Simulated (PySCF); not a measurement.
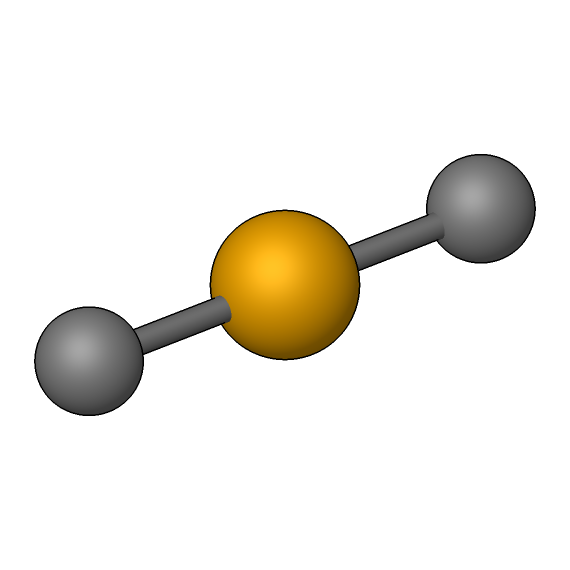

Ball-and-stick drawing of a structure. Every bond is drawn as one stick, whatever its order. Colours: gallium orange, oxygen grey.

State: charge −1, singlet. The computed structure is the end point of a PBE0/def2-TZVPD optimisation.

**Count the atoms of each element.**

GaO2(-), 3 atoms: 1 gallium and 2 oxygen.

**Count the bonded pairs by element.**

2 Ga–O. Sticks follow a distance rule.

**Which point group does it belong to?**

D∞h.

The parts below concern this one geometry. Atoms keep their numbers from picture to picture.

Shape

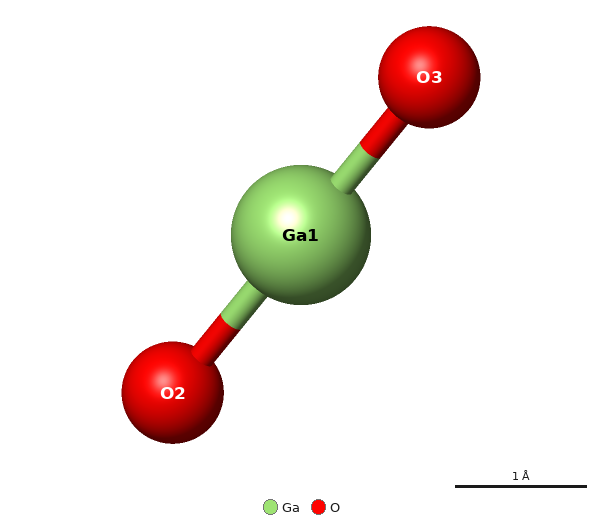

The atoms are numbered.

**Describe the coordination of atom 1.**

Ga1 has 2 neighbours (O2 at 1.68, O3 at 1.68 Å); the arrangement is linear.

Electronic properties

Level of theory: RKS-based PBE0, Ga def2-TZVPD, O def2-TZVPD; non-relativistic; density fitting (PySCF 2.14.0).

What does the calculation give?

- HOMO energy (Kohn–Sham orbital): −1.77 eV
- mean static polarisability: 49.4 bohr³
- ideal-gas entropy at 298 K (rigid rotor, harmonic): 245.4 J/(mol K)
- harmonic zero-point energy: 12.9 kJ/mol

Vibrations

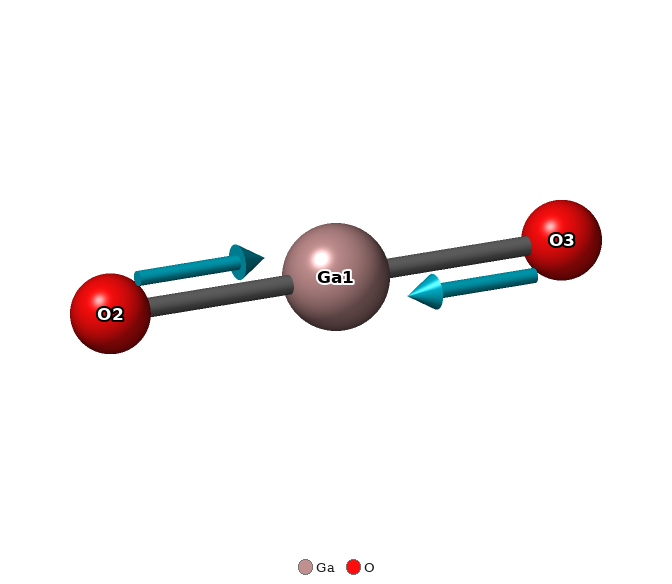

The arrows show one normal mode. Harmonic vibrations computed with RKS-based PBE0, Ga def2-TZVPD, O def2-TZVPD; non-relativistic; density fitting (PySCF 2.14.0) at a stationary point of the same level.

**Describe the motion.**

Mostly in-phase stretching of 2 Ga–O bonds.

**Estimate its harmonic wavenumber.**

784 cm⁻¹, symmetry σg+ in D∞h, infrared intensity 0.0 km/mol; it is mode 3 of 4 counted from the lowest.

Charges

The questions are on atomic polar tensor charges. Method: RKS-based PBE0, Ga def2-TZVPD, O def2-TZVPD; non-relativistic; density fitting (PySCF 2.14.0).

List the atomic polar tensor charges.

| atom | value (e) |
| --- | --- |
| Ga1 | 0.82 |
| O2 | −0.91 |
| O3 | −0.91 |

Run time: the PySCF run behind this (3 atoms in its input) took 10 s of wall time on 4 threads (processor not recorded).
